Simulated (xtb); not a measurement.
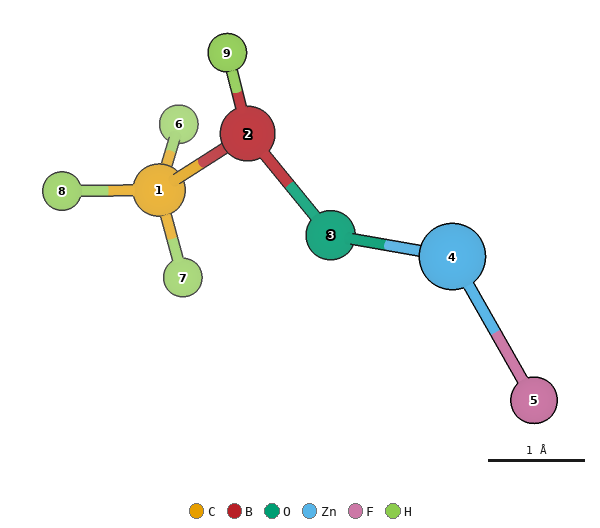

Fig. 1: The structure as given in the input (ball-and-stick view, seen at a tilt; atoms are numbered from 1 in the order of the input). Sticks mark near contacts. Bond lengths as drawn: B–C 1.67 Å, B–H 1.01 Å, B–O 1.41 Å, C–H 1.01 to 1.14 Å, F–Zn 1.74 Å and O–Zn 1.79 Å.

**CH4BFOZn: geometry relaxation (part 1 of 4)**

The run: geometry relaxation of CH4BFOZn. Method and program: GFN1-xTB (xtb 6.7.1).

What the program printed:
```
* xtb version 6.7.1
   ID    Z sym.   atoms
    1    6 C      1
    2    5 B      2
    3    8 O      3
    4   30 Zn     4
    5    9 F      5
    6    1 H      6-9

           -------------------------------------------------
          |                Calculation Setup                |
           -------------------------------------------------

          program call               : xtb geom.xyz --gfn1 --opt vtight --parallel 1
          coordinate file            : geom.xyz
          omp threads                :                     1

########################################################################
[WARNING] Please study the warnings concerning your input carefully
-1- prog_main_parseArguments: The use of '--gfn1' is discouraged, please use '--gfn 1' next time
########################################################################

           -------------------------------------------------
          |                 G F N 1 - x T B                 |
           -------------------------------------------------

      * Hamiltonian:
        H0-scaling (s, p, d)           1.850000    2.250000    2.000000
        zeta-weighting                 0.000000
      * Dispersion:
        s8                             2.400000
        a1                             0.630000
        a2                             5.000000
        s9                             0.000000
      * Repulsion:
        kExp                           1.500000
        rExp                           1.000000
      * Coulomb:
        alpha                          2.000000
        third order                    atomic
        anisotropic                    false
      * Halogen bond correction:
        rad-scale                      1.300000
        damping                        0.440000

          ...................................................
          :                      SETUP                      :
          :.................................................:
          :  # basis functions                  28          :
          :  # atomic orbitals                  28          :
          :  # shells                           18          :
          :  # electrons                        26          :
          :  # halogen bonds                     0          :
          :  max. iterations                   250          :
          :  Hamiltonian                  GFN1-xTB          :
          :  restarted?                      false          :
          :  GBSA solvation                  false          :
          :  PC potential                    false          :
          :  electronic temp.          300.0000000     K    :
          :  accuracy                    1.0000000          :
          :  -> integral cutoff          0.2500000E+02      :
          :  -> integral neglect         0.1000000E-07      :
          :  -> SCF convergence          0.1000000E-05 Eh   :
          :  -> wf. convergence          0.2000000E-04 e    :
          :  Broyden damping             0.4000000          :
          :  net charge                          0          :
          :  unpaired electrons                  0          :
          ...................................................

 iter      E             dE          RMSdq      gap      omega  full diag
   1    -16.4089261 -0.164089E+02  0.806E+00    2.35       0.0  T
   2    -16.4418908 -0.329647E-01  0.454E+00    2.30       1.0  T
   3    -16.4323838  0.950696E-02  0.162E+00    2.96       1.0  T
   4    -16.4484376 -0.160537E-01  0.409E-01    2.43       1.0  T
   5    -16.4490316 -0.594018E-03  0.211E-01    2.38       1.0  T
   6    -16.4493762 -0.344582E-03  0.464E-02    2.42       1.0  T
   7    -16.4493792 -0.300789E-05  0.354E-02    2.44       1.0  T
   8    -16.4493883 -0.908800E-05  0.143E-02    2.43       2.3  T
   9    -16.4493898 -0.155815E-05  0.210E-03    2.43      15.9  T
  10    -16.4493899 -0.255403E-07  0.410E-04    2.43      81.3  T
  11    -16.4493899 -0.107161E-08  0.145E-04    2.43     230.6  T
  12    -16.4493899 -0.309068E-09  0.281E-05    2.43    1185.3  T

   *** convergence criteria satisfied after 12 iterations ***

         #    Occupation            Energy/Eh            Energy/eV
      -------------------------------------------------------------
         1        2.0000           -0.7487790             -20.3753
       ...           ...                  ...                  ...
         7        2.0000           -0.5073607             -13.8060
         8        2.0000           -0.4973929             -13.5347
         9        2.0000           -0.4847445             -13.1906
        10        2.0000           -0.4752074             -12.9311
        11        2.0000           -0.4642034             -12.6316
        12        2.0000           -0.4625113             -12.5856
        13        2.0000           -0.4232325             -11.5167 (HOMO)
        14                         -0.3338012              -9.0832 (LUMO)
        15                         -0.2287637              -6.2250
        16                         -0.1715644              -4.6685
        17                         -0.1138130              -3.0970
        18                         -0.0982340              -2.6731
       ...                                ...                  ...
        28                          0.9602869              26.1307
      -------------------------------------------------------------
                  HL-Gap            0.0894313 Eh            2.4336 eV
             Fermi-level           -0.3785168 Eh          -10.3000 eV

 SCC (total)                   0 d,  0 h,  0 min,  0.012 sec
 SCC setup                      ...        0 min,  0.000 sec (  1.575%)
 Dispersion                     ...        0 min,  0.000 sec (  0.434%)
 classical contributions        ...        0 min,  0.000 sec (  0.188%)
 integral evaluation            ...        0 min,  0.003 sec ( 22.919%)
 iterations                     ...        0 min,  0.004 sec ( 29.265%)
 molecular gradient             ...        0 min,  0.005 sec ( 43.939%)
 printout                       ...        0 min,  0.000 sec (  1.565%)

         :::::::::::::::::::::::::::::::::::::::::::::::::::::
         ::                     SUMMARY                     ::
         :::::::::::::::::::::::::::::::::::::::::::::::::::::
         :: total energy             -16.312278295852 Eh    ::
         :: gradient norm              0.278498956623 Eh/a0 ::
         :: HOMO-LUMO gap              2.433550303615 eV    ::
         ::.................................................::
         :: SCC energy               -16.449389869246 Eh    ::
         :: -> electrostatic           0.092010411221 Eh    ::
         :: repulsion energy           0.139324588378 Eh    ::
         :: dispersion energy         -0.002213014984 Eh    ::
         :: halogen bond corr.         0.000000000000 Eh    ::
         :: add. restraining           0.000000000000 Eh    ::
         :: total charge               0.000000000000 e     ::
         :::::::::::::::::::::::::::::::::::::::::::::::::::::

      -----------------------------------------------------------
     |                   =====================                   |
     |                        A N C O P T                        |
     |                   =====================                   |
     |               Approximate Normal Coordinate               |
     |                Rational Function Optimizer                |
      -----------------------------------------------------------
      -----------------------------------------------------------
     |                   =====================                   |
     |                        A N C O P T                        |
     |                   =====================                   |
     |               Approximate Normal Coordinate               |
     |                Rational Function Optimizer                |
      -----------------------------------------------------------

          ...................................................
          :                      SETUP                      :
          :.................................................:
          :   optimization level         verytight          :
          :   max. optcycles                   200          :
          :   ANC micro-cycles                  20          :
          :   degrees of freedom                21          :
          :.................................................:
          :   RF solver                   davidson          :
          :   write xtbopt.log                true          :
          :   linear?                        false          :
          :   energy convergence         0.1000000E-06 Eh   :
          :   grad. convergence          0.2000000E-03 Eh/α :
          :   maxmium RF displ.          1.0000000          :
          :   Hlow (freq-cutoff)         0.1000000E-01      :
          :   Hmax (freq-cutoff)         5.0000000          :
          :   S6 in model hess.         20.0000000          :
          ...................................................

generating ANC from exact Hessian ...
Using Lindh-Hessian (1995)
 Shifting diagonal of input Hessian by    6.5439800666809017E-003
 Lowest  eigenvalues of input Hessian
    0.000000    0.000000    0.000000    0.000000    0.000000    0.000000
    0.010000    0.011094    0.013284    0.021737    0.037819    0.044520
    0.050839    0.059179    0.083062    0.114770    0.135865    0.172419
 Highest eigenvalues
    0.809133    1.014276    1.144525    1.228937    1.315232    1.610700

........................................................................
.............................. CYCLE    1 ..............................
........................................................................

 iter      E             dE          RMSdq      gap      omega  full diag
   1    -16.4493899 -0.164494E+02  0.582E-06    2.43       0.0  T
   2    -16.4493899 -0.227374E-12  0.429E-07    2.43   77746.2  T
   3    -16.4493899 -0.177636E-13  0.198E-07    2.43  100000.0  T
     SCC iter.                  ...        0 min,  0.001 sec
     gradient                   ...        0 min,  0.010 sec
 * total energy  :   -16.3122783 Eh     change       -0.1199041E-10 Eh
   gradient norm :     0.2784984 Eh/α   predicted     0.0000000E+00 (-100.00%)
   displ. norm   :     0.2753930 α      lambda       -0.5902698E-01
   maximum displ.:     0.1263366 α      in ANC's #10, #21, #19, ...

........................................................................
.............................. CYCLE    2 ..............................
........................................................................

 iter      E             dE          RMSdq      gap      omega  full diag
   1    -16.4542567 -0.164543E+02  0.211E-01    2.51       0.0  T
   2    -16.4544761 -0.219400E-03  0.871E-02    2.39       1.0  T
   3    -16.4544948 -0.187495E-04  0.642E-02    2.41       1.0  T
   4    -16.4545262 -0.313726E-04  0.160E-02    2.39       2.1  T
   5    -16.4545263 -0.125107E-06  0.765E-03    2.39       4.4  T
   6    -16.4545264 -0.102561E-06  0.113E-03    2.39      29.5  T
   7    -16.4545265 -0.136904E-07  0.329E-04    2.39     101.2  T
   8    -16.4545265 -0.506589E-09  0.338E-05    2.39     986.6  T
   9    -16.4545265 -0.493117E-11  0.129E-06    2.39   25894.1  T
     SCC iter.                  ...        0 min,  0.006 sec
     gradient                   ...        0 min,  0.006 sec
 * total energy  :   -16.3484963 Eh     change       -0.3621796E-01 Eh
   gradient norm :     0.0846757 Eh/α   predicted    -0.3175184E-01 ( -12.33%)
   displ. norm   :     0.2010201 α      lambda       -0.9133302E-02
   maximum displ.:     0.1011312 α      in ANC's #3, #4, #21, ...

........................................................................
.............................. CYCLE    3 ..............................
........................................................................

 iter      E             dE          RMSdq      gap      omega  full diag
   1    -16.4614353 -0.164614E+02  0.138E-01    2.39       0.0  T
   2    -16.4615213 -0.860917E-04  0.549E-02    2.31       1.0  T
   3    -16.4615298 -0.847133E-05  0.382E-02    2.31       1.0  T
   4    -16.4615387 -0.888431E-05  0.101E-02    2.30       3.3  T
   5    -16.4615387 -0.132704E-07  0.527E-03    2.30       6.3  T
   6    -16.4615388 -0.835065E-07  0.923E-04    2.30      36.1  T
   7    -16.4615388 -0.132057E-07  0.198E-04    2.30     168.6  T
   8    -16.4615388 -0.188496E-09  0.311E-05    2.30    1072.3  T
     SCC iter.                  ...        0 min,  0.002 sec
     gradient                   ...        0 min,  0.005 sec
 * total energy  :   -16.3541117 Eh     change       -0.5615484E-02 Eh
   gradient norm :     0.0232665 Eh/α   predicted    -0.4751184E-02 ( -15.39%)
   displ. norm   :     0.1709663 α      lambda       -0.1613517E-02
   maximum displ.:     0.1313972 α      in ANC's #3, #7, #4, ...

........................................................................
.............................. CYCLE    4 ..............................
........................................................................

 iter      E             dE          RMSdq      gap      omega  full diag
   1    -16.4614648 -0.164615E+02  0.968E-02    2.35       0.0  T
   2    -16.4615215 -0.566164E-04  0.440E-02    2.28       1.0  T
   3    -16.4615472 -0.257073E-04  0.236E-02    2.29       1.4  T
   4    -16.4615491 -0.194939E-05  0.646E-03    2.29       5.2  T
   5    -16.4615492 -0.435498E-07  0.222E-03    2.29      15.0  T
   6    -16.4615492 -0.182750E-07  0.492E-04    2.29      67.7  T
   7    -16.4615492 -0.177002E-08  0.981E-05    2.29     339.7  T
   8    -16.4615492 -0.553904E-10  0.116E-05    2.29    2871.8  T
     SCC iter.                  ...        0 min,  0.002 sec
     gradient                   ...        0 min,  0.005 sec
 * total energy  :   -16.3551872 Eh     change       -0.1075435E-02 Eh
   gradient norm :     0.0135992 Eh/α   predicted    -0.8303402E-03 ( -22.79%)
   displ. norm   :     0.1844689 α      lambda       -0.9285270E-03
   maximum displ.:     0.1298372 α      in ANC's #3, #8, #7, ...

........................................................................
.............................. CYCLE    5 ..............................
........................................................................

 iter      E             dE          RMSdq      gap      omega  full diag
   1    -16.4615232 -0.164615E+02  0.899E-02    2.38       0.0  T
   2    -16.4615753 -0.521018E-04  0.423E-02    2.32       1.0  T
   3    -16.4616018 -0.264816E-04  0.178E-02    2.33       1.9  T
   4    -16.4616025 -0.749314E-06  0.398E-03    2.33       8.4  T
   5    -16.4616025 -0.226511E-07  0.150E-03    2.33      22.3  T
   6    -16.4616025 -0.150171E-07  0.230E-04    2.33     144.7  T
   7    -16.4616025 -0.248381E-09  0.432E-05    2.33     771.0  T
   8    -16.4616025 -0.763123E-11  0.557E-06    2.33    5980.2  T
     SCC iter.                  ...        0 min,  0.002 sec
     gradient                   ...        0 min,  0.005 sec
 * total energy  :   -16.3557807 Eh     change       -0.5935330E-03 Eh
   gradient norm :     0.0139337 Eh/α   predicted    -0.4800618E-03 ( -19.12%)
   displ. norm   :     0.1668210 α      lambda       -0.6168294E-03
   maximum displ.:     0.0951022 α      in ANC's #3, #8, #7, ...

........................................................................
.............................. CYCLE    6 ..............................
........................................................................

 iter      E             dE          RMSdq      gap      omega  full diag
   1    -16.4617109 -0.164617E+02  0.826E-02    2.43       0.0  T
   2    -16.4617588 -0.479122E-04  0.390E-02    2.38       1.0  T
   3    -16.4617816 -0.228150E-04  0.142E-02    2.40       2.3  T
   4    -16.4617820 -0.336564E-06  0.227E-03    2.40      14.7  T
   5    -16.4617820 -0.230116E-07  0.744E-04    2.40      44.8  T
   6    -16.4617820 -0.499806E-08  0.138E-04    2.40     241.8  T
   7    -16.4617820 -0.608011E-10  0.219E-05    2.40    1522.5  T
     SCC iter.                  ...        0 min,  0.002 sec
     gradient                   ...        0 min,  0.005 sec
 * total energy  :   -16.3562174 Eh     change       -0.4366794E-03 Eh
   gradient norm :     0.0123598 Eh/α   predicted    -0.3169956E-03 ( -27.41%)
   displ. norm   :     0.1703233 α      lambda       -0.5185269E-03
   maximum displ.:     0.0912667 α      in ANC's #8, #3, #6, ...

........................................................................
.............................. CYCLE    7 ..............................
........................................................................
```

Time and hardware: the xtb run behind this (9 atoms in its input) took 0.26 s of wall time on one thread of Intel Xeon at 2.7 GHz. Command: `xtb geom.xyz --gfn1 --opt vtight --parallel 1 | tee xtb.out`. The host was shared, so the time is rough.
